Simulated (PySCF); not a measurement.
C$_{3}$H$_{9}$F$_{2}$Si$_{2}$ (doublet)

The calculation's input:

```
{"job": {"kind": "epr", "basis": "pcH-1"}, "charge": 0, "multiplicity": 2}
C     -1.338270    -1.428875    -0.762040
C     -0.834952    -0.379050     0.160220
Si     0.765688    -0.445281     1.073897
Si     2.379260     0.799638    -0.075135
C     -1.518615     0.924434     0.044366
F     -1.117428     1.800001     1.003188
F     -1.227394     1.561747    -1.148371
H     -0.756819    -2.340343    -0.661473
H     -2.386595    -1.657233    -0.549715
H     -1.295521    -1.095198    -1.803489
H      0.572887     0.079603     2.430203
H      1.106698    -1.870833     1.178959
H      1.989211     2.196560    -0.247795
H      3.647044     0.768805     0.661174
H      2.627423     0.231121    -1.403548
H     -2.620214     0.863847     0.088147
```

Command:

```sh
OMP_NUM_THREADS=1 python probes_run.py task.json out
```

Geometry: GFN2-xTB.

Theory: UKS B3LYP, pcH-1 on C F H Si, non-relativistic, mean-field spin-orbit, GIAO in PySCF.

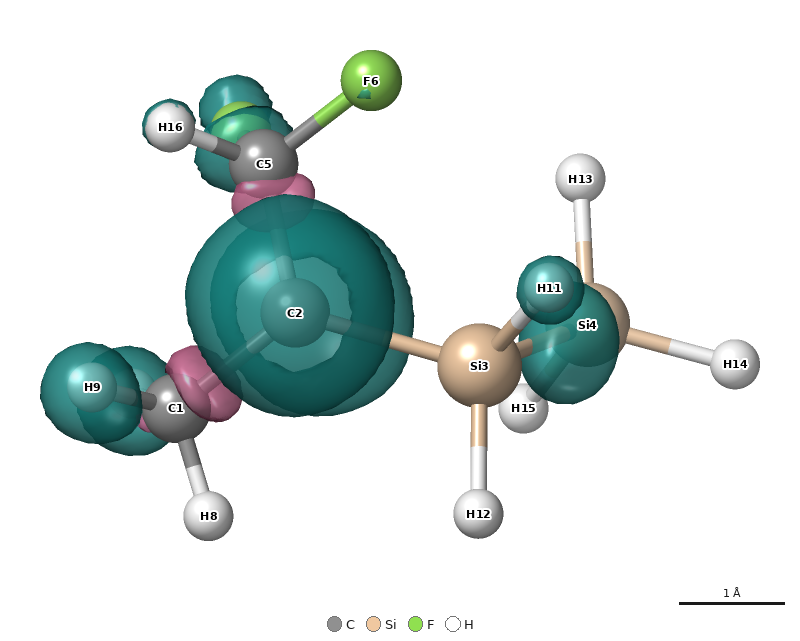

Figure 1. Isosurfaces of the spin density (α minus β) at +0.02 (teal) and −0.02 e/Å³ (pink), seen at a tilt.

Which atoms carry the spin?

The unpaired spin (1 electron) lies mostly on C2 (about 0.6), in electrons by Hirshfeld's partition.

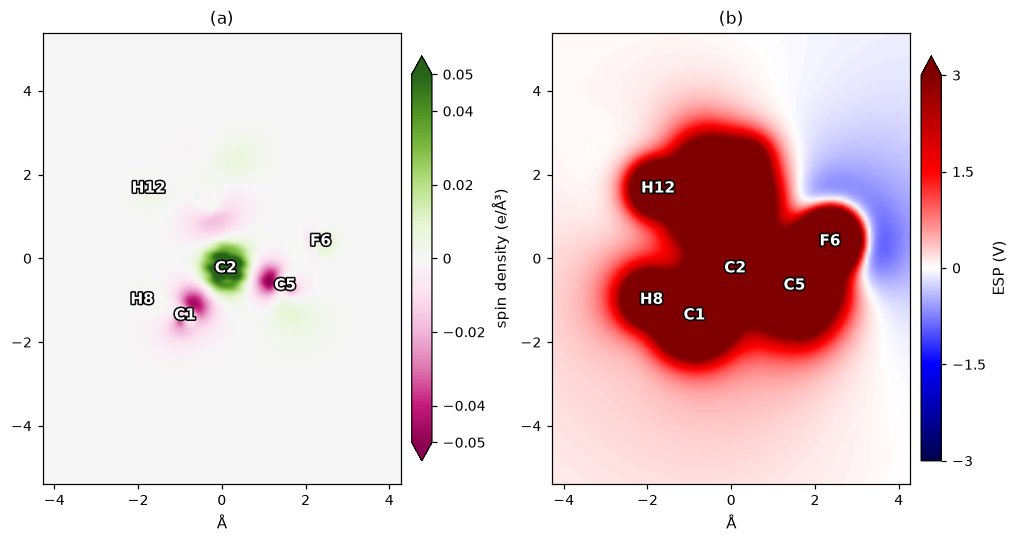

Figure 2. (a) spin density; (b) molecular electrostatic potential on the plane of atoms C2, C1 and H8.

What does the map show?

The plane passes through C, F and H nuclei.

In this plane, outside the dense part of the molecule, the potential is most negative (−0.9 V) near F6.

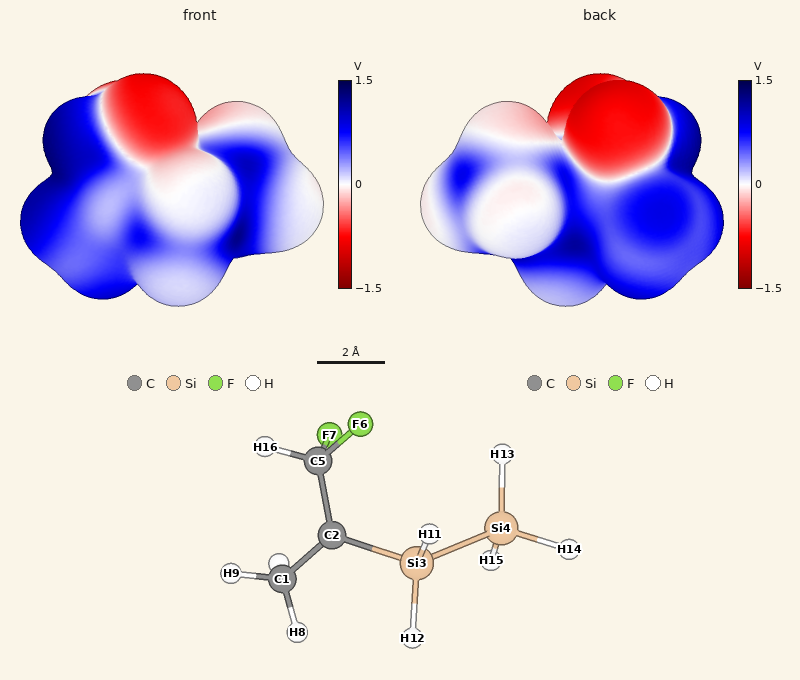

Figure 3. The electrostatic potential painted on the density surface at 0.002 e/bohr³, seen from the front and from behind; red is negative and blue positive. The bare structure is drawn below in the same view.

Describe the electrostatic potential map.

The most negative region (about −1.0 V) lies over F7, the most positive (about +1.3 V) over H16.

The PySCF run behind this (16 atoms in its input) needed 78 s of wall time on one thread of Arm Neoverse V2, with a peak memory of 0.97 GiB. The host was shared, so the time is rough.
